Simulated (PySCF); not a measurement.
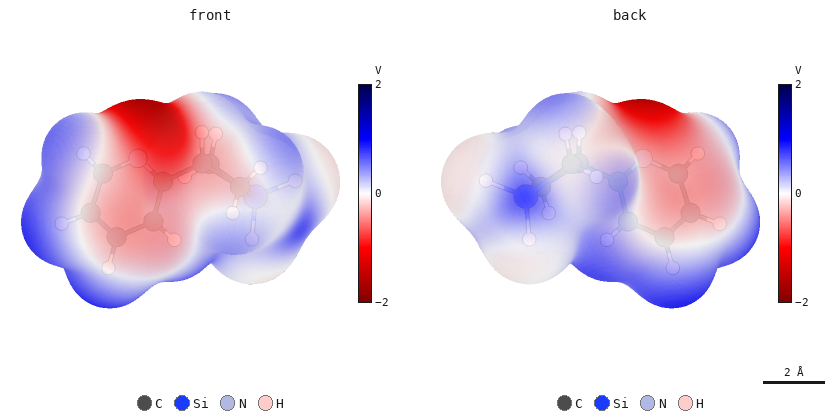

*C₈H₁₁NSi. The molecular electrostatic potential painted on the density surface at 0.001 e/bohr³, seen from the front and from behind; the colour scale runs from red (negative) to blue (positive).*

Geometry: PBE0-D3(BJ)/def2-SVP.

Level of theory: PySCF 2.14.0, PBE0/pcSseg-1, SCF density, gas phase, non-relativistic.

```xyz
21

C     3.1214   -0.5238   -0.6091
C     2.0781   -0.4226   -1.5282
C     0.7847   -0.2447   -1.0541
C     0.5669   -0.1723    0.3313
C    -0.8155    0.0245    0.8935
C    -1.5197    1.3332    0.3863
Si   -2.8747    0.2608   -0.3915
C    -1.8404   -1.0819    0.4564
N     1.5692   -0.2706    1.2058
C     2.8063   -0.4410    0.7447
H     4.1548   -0.6637   -0.9323
H     2.2720   -0.4814   -2.6023
H    -0.0537   -0.1616   -1.7512
H    -0.6914    0.0399    1.9848
H    -0.9018    1.9358   -0.2955
H    -1.8422    1.9876    1.2092
H    -4.2800    0.4592    0.0828
H    -2.8910    0.2219   -1.8892
H    -2.3198   -1.5761    1.3141
H    -1.4073   -1.8668   -0.1807
H     3.5977   -0.5168    1.4997
```

Which sites attract a positive test charge, and which a negative one?

A positive charge is drawn to the negative regions and a negative charge to the positive ones. The most negative region (about −1.5 V) lies over N9, the most positive (about +0.8 V) over H11 and H12. N9 is a likely acceptor of a hydrogen bond.

The PBE0/pcSseg-1 NMR shielding run behind this (21 atoms in its input) took 58 s of wall time on one thread of Arm Neoverse V1, with a peak memory of 1.2 GiB. The host was shared with other jobs, which can slow a run.
